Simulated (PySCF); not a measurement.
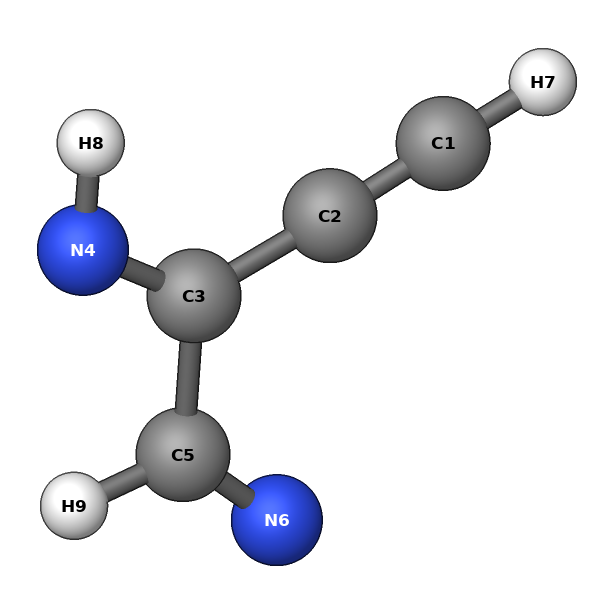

The questions are on Mulliken spin populations. State: neutral, doublet. Computed geometry: GFN2-xTB optimisation. No frequency run is at hand to confirm it as a minimum. Level of theory: UKS B3LYP, pcH-1 on C H N, non-relativistic (PySCF 2.14.0).

List the Mulliken spin populations.

```csv
atom,value (e)
C1,0.01
C2,0.00
C3,0.11
N4,−0.03
C5,−0.17
N6,0.95
H7,0.00
H8,0.01
H9,0.13
```

Mulliken values depend strongly on the basis set.

Timing: the PySCF run behind this (9 atoms in its input) took 36 s of wall time on one thread of Arm Neoverse N1, with a peak memory of 0.69 GiB. The host was shared with other jobs.
